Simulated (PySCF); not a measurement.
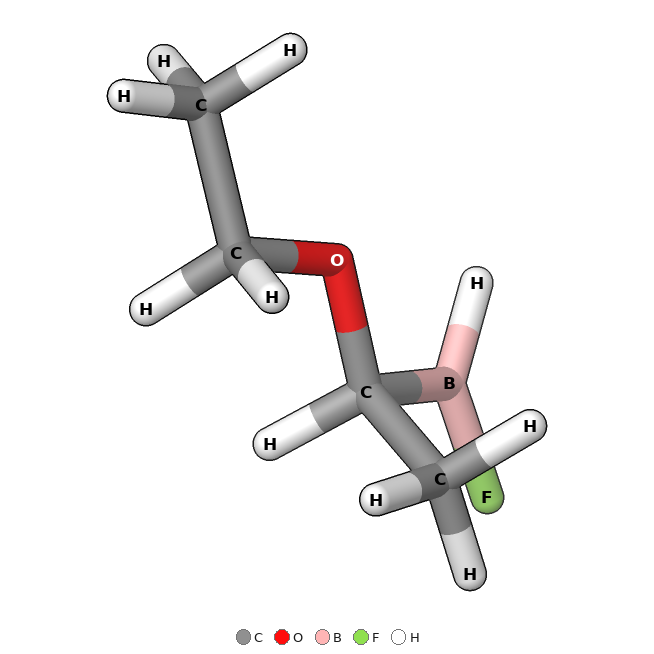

The geometry was computed by an optimisation with GFN2-xTB. No frequency run is at hand to confirm it as a minimum. Properties computed with CAM-B3LYP/def2-SVPD, gas phase (PySCF 2.14.0). Excitations: vertical, linear response.

Computed properties:

The species is C4H10BFO (`CCO[C@H](C)BF`).
- dipole moment: 1.65 D
- HOMO energy (Kohn–Sham orbital): −8.90 eV
- LUMO energy (Kohn–Sham orbital): 0.30 eV
- HOMO–LUMO gap: 9.20 eV
- mean static polarisability: 68.1 bohr³
- lowest vertical singlet excitation: 5.79 eV
- its oscillator strength: 0.003

The geometry is semi-empirical. Around B such bond lengths and angles can be off by a tenth of an ångström or more and by several degrees, and values that hang on the shape move with them.

Cost: the TDDFT CAM-B3LYP/def2-SVPD run behind this (17 atoms in its input) took 61 s of wall time on one thread of Arm Neoverse V1, with a peak memory of 1 GiB. The host was shared with other jobs.
